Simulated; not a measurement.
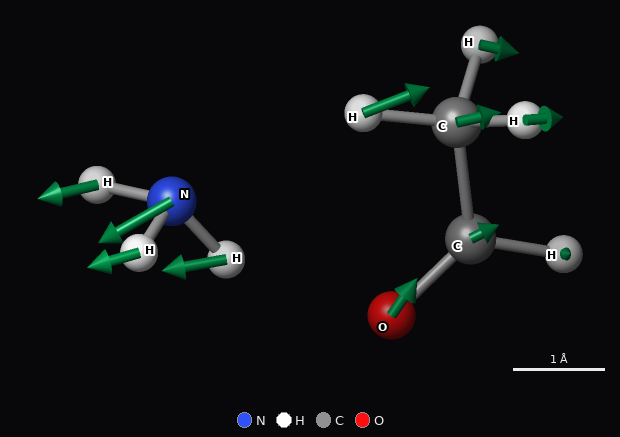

A relaxation of C₂H₇NO. The starting structure is drawn; green arrows show the displacements, 10 times their true length. The two geometries are superimposed by the best rigid fit.

A ball-and-stick model, seen from a free direction.

Method: RKS PBE0-D4/def2-TZVP.

Input file:
```yaml
crystal:
  periodic: [false, false, false]
  atoms:
    - {symbol: N, position_ang: [0.255418, -0.281140, -2.061009]}
    - {symbol: H, position_ang: [0.186639, 0.448797, -2.784345]}
    - {symbol: H, position_ang: [0.104222, -1.166760, -2.564185]}
    - {symbol: H, position_ang: [-0.583615, -0.158098, -1.467736]}
    - {symbol: C, position_ang: [0.653658, 0.128525, 1.198293]}
    - {symbol: C, position_ang: [-0.841373, 0.205736, 1.316949]}
    - {symbol: O, position_ang: [-1.630809, 0.127731, 0.390373]}
    - {symbol: H, position_ang: [1.098008, 1.062413, 1.607651]}
    - {symbol: H, position_ang: [0.961504, -0.026629, 0.142620]}
    - {symbol: H, position_ang: [1.029549, -0.690773, 1.849681]}
    - {symbol: H, position_ang: [-1.233201, 0.350198, 2.371607]}
basis:
  gaussian: {orbitals: def2-TZVP}
hamiltonian: {xc: pbe0, dispersion: d4}
relax: {f_tol: 0.005, max_steps: 200}
```

Run as
```bash
dft run in.yaml --threads 4 --pin off --events-out ev --progress --plain --max-ram 9574MiB
```

Q: Describe the change and its energy.

A: N1 moves most after the best rigid fit: 0.093 Å. By element the largest moves are N 0.093 Å, H 0.079 Å, C 0.051 Å, O 0.051 Å. Near-neighbour distances that change, for instance: C6–H11 1.134 → 1.112 Å, C5–H9 1.111 → 1.091 Å, N1–H4 1.035 → 1.016 Å, N1–H2 1.030 → 1.013 Å. Bond angles that change, for instance: H2–N1–H3 104.9° → 106.9°. Over 9 accepted moves (10 points after the start) the energy falls by 0.064 eV. Largest force component: 1 eV/Å at the start, 0.0025 eV/Å at the end. The line search rejected the trial step at point 2 of the run. Cost: 22 s on 4 threads of Arm Neoverse V1 (shared host).
